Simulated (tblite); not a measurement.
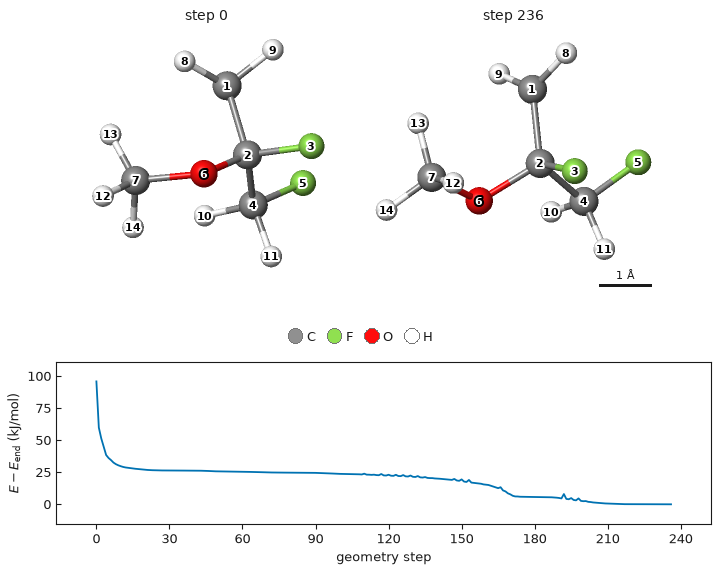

First and last geometry of a relaxation of C₄H₇F₂O (multiplicity 2), with the history of the run. The picture is a ball-and-stick view, seen at a tilt.

These are results of GFN2-xTB geometry optimisation, gas phase in tblite 0.8.0, not measurements. 

Read the history and describe the run.

Answer. It converged. The energy falls by 95.8 kJ/mol in 236 geometry steps. The largest move after the best rigid fit is that of H9, 1.76 Å. By element the largest moves are H 1.76 Å, O 1.40 Å, F 1.10 Å, C 0.49 Å. Among the contacts that change: C2–C4 1.479 → 1.556 Å, C1–H9 1.130 → 1.071 Å, C1–C2 1.526 → 1.473 Å, O6–C7 1.373 → 1.421 Å. Among the angles between lasting bonds that change: H8–C1–H9 108.2° → 120.9°, C4–C2–O6 115.4° → 104.3°, C2–C1–H9 109.5° → 118.8°. Among other motions, groups turn about C2–O6 by about 115°, O6–C7 by about 115°.

Timing: the GFN2-xTB geometry optimisation behind this (14 atoms in its input) took 1.2 s of wall time on one thread of Arm Neoverse V1, with a peak memory of 0.18 GiB. The host was shared, so the time is rough.
